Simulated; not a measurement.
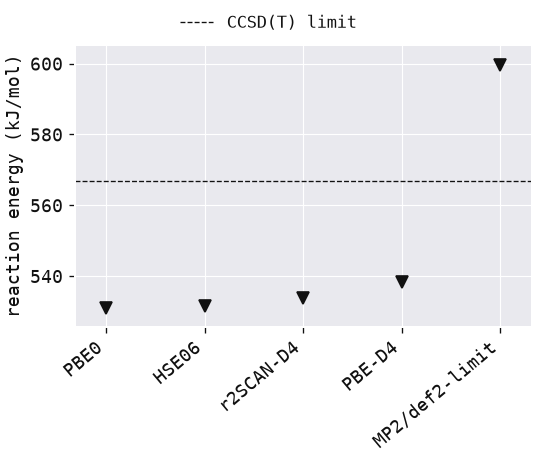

Electronic reaction energy of SiNH₄OBr (N[SiH](O)Br) → HO ([OH]) [doublet] + SiNH₃Br (N[SiH]Br) [doublet] (SMILES in brackets) at several levels (functionals in def2-TZVPP unless a basis is named), isolated molecules at PBE0-D4 triple-zeta geometries, minima by their frequencies, no zero-point or thermal terms. The line is frozen-core CCSD(T) at the basis limit (MP2 extrapolated from triple and quadruple zeta, plus CCSD(T) less MP2 in a smaller set). No dispersion term is added to PBE0 and HSE06. The limit lies 15.7 kJ/mol from CCSD(T)/def2-TZVPP, so the line itself is uncertain by a part of that.

> Which level comes closest to the line (CCSD(T) limit), and which misses most?

Closest PBE-D4 (538.4 kJ/mol), against 566.7 kJ/mol; farthest PBE0 (531.0 kJ/mol).

> Give the values.

| level | kJ/mol | less CCSD(T) limit |
| --- | --- | --- |
| PBE0 | 531.0 | −35.7 |
| HSE06 | 531.4 | −35.3 |
| r2SCAN-D4 | 533.9 | −32.8 |
| PBE-D4 | 538.4 | −28.3 |
| MP2/def2-limit | 599.7 | 33.0 |
| CCSD(T) limit | 566.7 | 0.0 |

Note: no scalar relativity up to krypton; outer-core shells are correlated without core-valence functions, which makes the correlated values less sure.
